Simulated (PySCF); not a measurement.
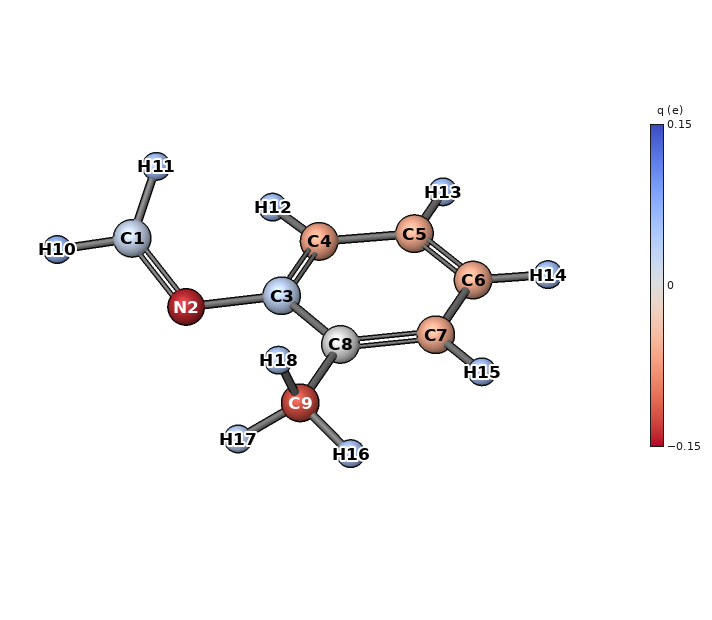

Atoms are coloured by their Hirshfeld charges. The geometry was computed by an optimisation with PBE0-D3(BJ)/def2-SVP. No frequency run is at hand to confirm it as a minimum. Method: PBE0/pcSseg-1 in chloroform (IEF-PCM) (PySCF 2.14.0).

Give the Hirshfeld charges atom by atom.

| atom | value (e) |
| --- | --- |
| C1 | 0.02 |
| N2 | −0.14 |
| C3 | 0.03 |
| C4 | −0.07 |
| C5 | −0.06 |
| C6 | −0.06 |
| C7 | −0.06 |
| C8 | 0.00 |
| C9 | −0.12 |
| H10 | 0.06 |
| H11 | 0.05 |
| H12 | 0.05 |
| H13 | 0.05 |
| H14 | 0.05 |
| H15 | 0.05 |
| H16 | 0.05 |
| H17 | 0.04 |
| H18 | 0.04 |

The PBE0/pcSseg-1 NMR shielding run behind this (18 atoms in its input) took 50 s of wall time on one thread of Arm Neoverse N1, with a peak memory of 1 GiB. The host was shared, so the time is rough.
